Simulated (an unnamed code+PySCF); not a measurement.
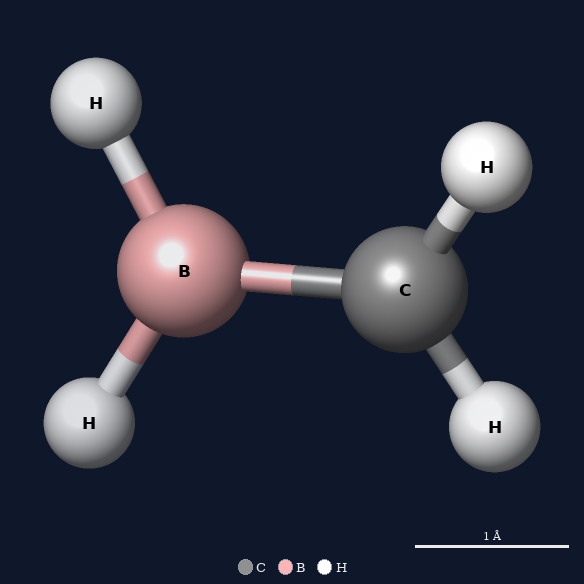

Charge 0, doublet. Geometry: a fixed input geometry, not necessarily a minimum. Basis: cc-pVTZ. Computed at fixed atoms with the unnamed code. R, U and RO name restricted, unrestricted and restricted open-shell orbitals; core potentials come with def2 and Stuttgart sets past Kr, some runs use density fitting (about 1 meV), and each entry rests on the lowest determinant that the runs found.

```xyz
6
charge 0, multiplicity 2
C     0.0000    0.0000   -0.7742
B     0.0000    0.0000    0.7521
H    -0.0836   -0.9074   -1.3683
H     0.0836    0.9074   -1.3683
H    -0.0770    1.0703    1.3793
H     0.0770   -1.0703    1.3793
```

Give total energies (hartree), correlation energies and ⟨S²⟩ of the determinant for RO-CCSD(T) (2 frozen); RO-MP2 (2 frozen); U-MP2 (2 frozen).

```csv
method,energy (Eh),correlation (mEh),⟨S²⟩
U-MP2 (2 frozen),-65.0941,-248.6,0.76
RO-MP2 (2 frozen),-65.0947,-252.6,0.75
RO-CCSD(T) (2 frozen),-65.1360,-294.0,0.75
```
